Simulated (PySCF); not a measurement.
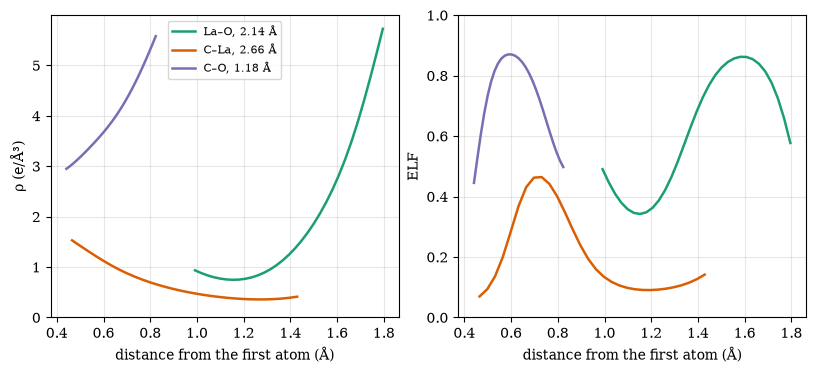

Figure. CLaO3 (charge +1). Electron density and electron localisation function along straight lines between neighbouring atoms. The curves leave out the atomic cores.

Core potentials replace the inner electrons of La.

All numbers below come from RKS PBE0, La def2-SVP with ECP46, O def2-SVP, C def2-SVP; non-relativistic Hamiltonian with scalar-relativistic core potentials where named; density fitting (PySCF).

```xyz
5

La    0.0000    0.0000   -0.5557
O     1.1030    0.0000    1.2823
O    -1.1030    0.0000    1.2823
C     0.0000    0.0000    2.1021
O     0.0000    0.0000    3.2783
```

Question: Compare the contacts.

Answer: La–O (2.14 Å): ρ at the midpoint is about 0.8 e/Å³; the ELF peaks at about 0.85 in the valence shell of O, 0.6 Å from its nucleus, and drops to about 0.35 between the two atoms; an ionic contact with no shared pair.
C–La (2.66 Å): ρ is about 0.36 e/Å³ halfway; the ELF is about 0.10 at the midpoint.
C–O (1.18 Å): ρ at the midpoint is about 3.6 e/Å³; the ELF peaks at about 0.85 between the atoms (a short, multiple covalent bond).
